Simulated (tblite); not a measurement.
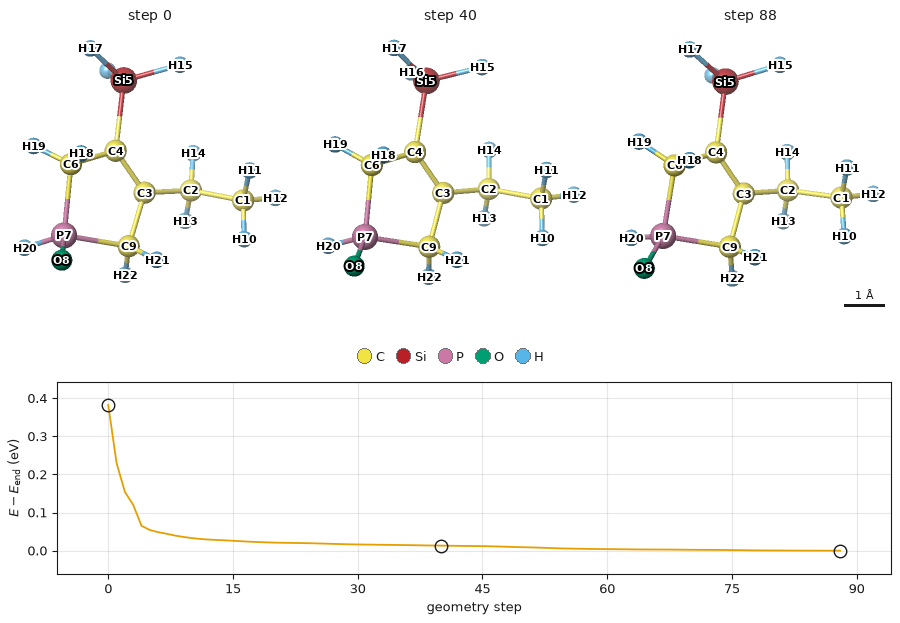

Frames of a relaxation of C$_{6}$H$_{13}$OPSi, marked on the history of the run. Style: ball-and-stick. Shown at a tilt.

All numbers below come from GFN2-xTB geometry optimisation, gas phase (tblite). 

> Describe the path.

The energy falls by 0.382 eV in 88 geometry steps. The largest move after the best rigid fit is that of O8, 0.56 Å. Largest moves by element: O 0.56 Å, H 0.36 Å, C 0.15 Å, Si 0.10 Å, P 0.03 Å. Near-neighbour distances that change, for instance: P7–O8 1.519 → 1.464 Å, C4–Si5 1.833 → 1.883 Å, Si5–H15 1.493 → 1.465 Å, C3–C4 1.363 → 1.336 Å. Bond angles that change, for instance: C6–P7–O8 110.1° → 119.6°, O8–P7–C9 109.9° → 119.1°, C6–P7–H20 109.9° → 104.0°. From step 0 to 40: O8 moves most (0.25 Å), energy −0.369 eV. From step 40 to 88: O8 moves most (0.33 Å), energy −0.013 eV.
